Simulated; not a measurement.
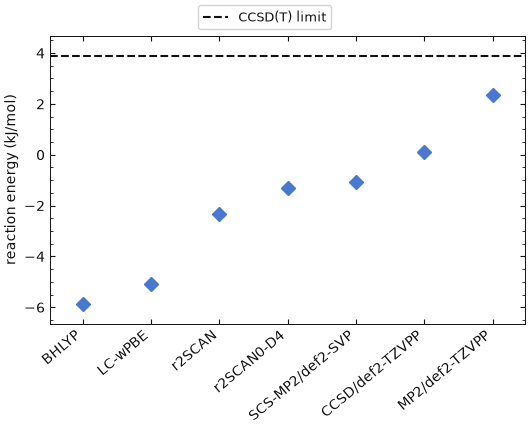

Electronic reaction energy of C₂H₅ClFGaO (CC[O][Ga]([F])[Cl]) + H₂O (O) → GaHOClF ([OH][Ga]([F])[Cl]) + C₂H₆O (CCO) (SMILES in brackets) at several levels (functionals in def2-TZVPP unless a basis is named), isolated molecules at PBE0-D4 triple-zeta geometries, minima by their frequencies, no zero-point or thermal terms. The line is frozen-core CCSD(T) at the basis limit (MP2 extrapolated from triple and quadruple zeta, plus CCSD(T) less MP2 in a smaller set). No dispersion term is added to BHLYP, LC-wPBE and r2SCAN. The distance of SCS-MP2/def2-SVP, CCSD/def2-TZVPP and MP2/def2-TZVPP to the limit includes basis error.

What range do the values span, the line included?

Answer. From −5.9 kJ/mol (BHLYP) to 3.9 kJ/mol (CCSD(T) limit).

Give the values.

Answer.
| level | kJ/mol | less CCSD(T) limit |
| --- | --- | --- |
| BHLYP | −5.9 | −9.8 |
| LC-wPBE | −5.1 | −9.0 |
| r2SCAN | −2.3 | −6.2 |
| r2SCAN0-D4 | −1.3 | −5.2 |
| SCS-MP2/def2-SVP | −1.1 | −5.0 |
| CCSD/def2-TZVPP | 0.1 | −3.8 |
| MP2/def2-TZVPP | 2.4 | −1.5 |
| CCSD(T) limit | 3.9 | 0.0 |

Caveats: no scalar relativity up to krypton; outer-core shells are correlated without core-valence functions, which makes the correlated values less sure; one conformer of each flexible molecule.
